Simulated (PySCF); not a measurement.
**NMR shielding calculation, with input and output: CH6B2**

CH6B2, computed with GIAO PBE0/pcSseg-1 NMR shielding, non-relativistic, gas phase (PySCF 2.14.0).

The geometry comes from this level: PBE0-D3(BJ)/ma-def2-SVP. Figures and captions count atoms from 1; the log counts them from 0 in places.

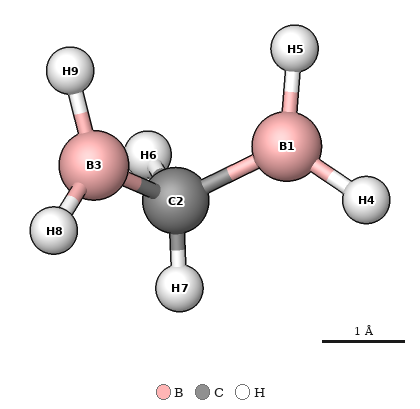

*The input geometry (ball-and-stick view, seen at a tilt; atoms are numbered from 1 in the order of the input).*

## Input
```
{"job": {"kind": "nmr", "xc": "PBE0", "basis": "pcSseg-1", "pop": false}, "charge": 0, "multiplicity": 1}
B     -0.564995     1.155477    -0.069014
C     -0.434603    -0.380525    -0.275903
B      0.978316    -0.815456     0.205442
H     -0.723434     1.905659    -1.004841
H     -0.491627     1.623998     1.044212
H     -1.100072    -0.786621     0.517009
H     -0.714812    -0.737109    -1.275102
H      1.788522    -1.283510    -0.561507
H      1.291734    -0.673323     1.365492
```

The first line tells a small driver script what to run in PySCF; the rest is the geometry in Å.

Machine: 1 CPU thread, shared host.

Command:
```bash
OMP_NUM_THREADS=1 python <driver script> task.json out
```

## What the program printed
```
coarse grid: 6984 points
cycle   1  E = -91.1831034140  dE = -7.998e-02  |g| = 2.956e-01  |ddm| = 2.321e+00
cycle   2  E = -91.1813102289  dE =  1.793e-03  |g| = 3.137e-01  |ddm| = 4.639e-01
cycle   3  E = -91.2072560140  dE = -2.595e-02  |g| = 2.203e-02  |ddm| = 2.538e-01
cycle   4  E = -91.2073948458  dE = -1.388e-04  |g| = 5.978e-03  |ddm| = 3.076e-02
cycle   5  E = -91.2074064447  dE = -1.160e-05  |g| = 1.465e-03  |ddm| = 8.267e-03
cycle   6  E = -91.2074070738  dE = -6.291e-07  |g| = 9.771e-05  |ddm| = 1.504e-03
final grid: 65856 points
cycle   7  E = -91.2232795660  dE = -1.684e-05  |g| = 5.190e-03  |ddm| = 1.459e-02
cycle   8  E = -91.2232777547  dE =  1.811e-06  |g| = 5.939e-03  |ddm| = 9.223e-03
cycle   9  E = -91.2232871094  dE = -9.355e-06  |g| = 3.182e-04  |ddm| = 4.641e-03
cycle  10  E = -91.2232871395  dE = -3.003e-08  |g| = 5.406e-05  |ddm| = 3.208e-04
cycle  11  E = -91.2232871403  dE = -8.687e-10  |g| = 1.110e-05  |ddm| = 6.016e-05
```

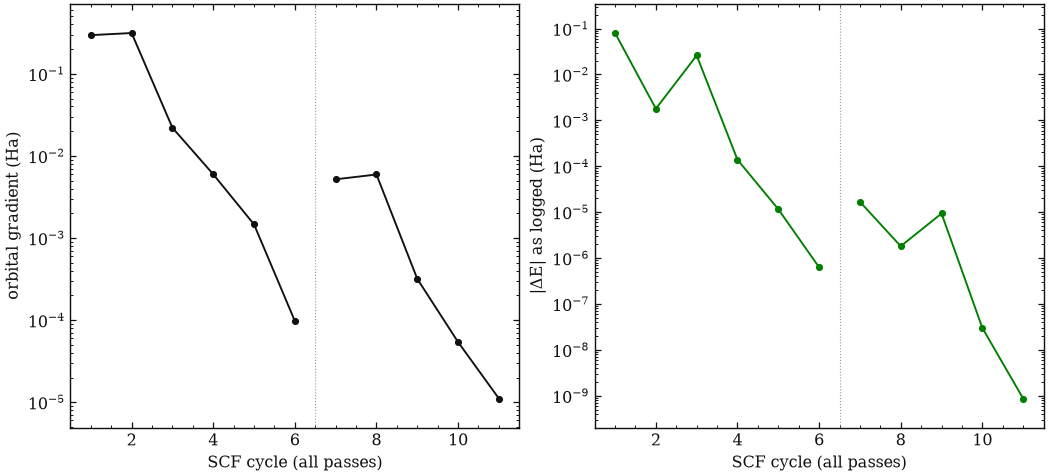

*Convergence of the self-consistent field: orbital gradient and size of the energy change against the SCF cycle. The dotted line marks the change from a coarse to the final integration grid.*

The first 6 cycles use a coarse grid, the final grid takes over at cycle 7, and the field converges after 11 cycles in all.

```
converged SCF energy = -91.2232871403

GIAO shielding tensors (ppm)
atom      isotropic    diamagn.    paramagn.     s11        s22        s33       span
  0 B       15.808     193.022    -177.214    -58.093    -24.426    129.943    188.036
  1 C      120.901     255.447    -134.546     31.878    130.196    200.628    168.750
  2 B       15.860     192.998    -177.138    -57.911    -24.233    129.723    187.634
  3 H       23.625      28.810      -5.185     17.492     26.615     26.769      9.276
  4 H       23.311      29.167      -5.856     16.610     26.227     27.096     10.487
  5 H       27.772      30.147      -2.374     24.407     27.906     31.004      6.597
  6 H       26.843      31.006      -4.163     26.322     26.511     27.695      1.373
  7 H       23.642      28.807      -5.165     17.527     26.628     26.771      9.244
  8 H       23.305      29.163      -5.858     16.615     26.209     27.091     10.476
```

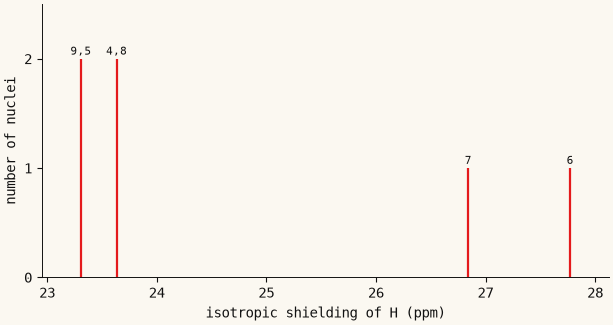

*Isotropic shieldings of the hydrogen nuclei in this fixed geometry, labelled by atom number; shielding grows to the right, so chemical shift grows to the left.*

The least shielded is H9 (23.3 ppm), the most shielded H6 (27.8 ppm).

## Results in brief

```csv
quantity,value
outcome,converged
total energy,−91.223287 hartree
HOMO,−9.02 eV
LUMO,−1.93 eV
dipole moment,0.74 D
"isotropic shielding, B",15.8 to 15.9 ppm
"isotropic shielding, C",120.9 ppm
"isotropic shielding, H",23.3 to 27.8 ppm
wall time,2.4 s
peak memory,0.41 GiB
```

Hardware: one thread of Arm Neoverse V2. The machine was shared with other jobs.
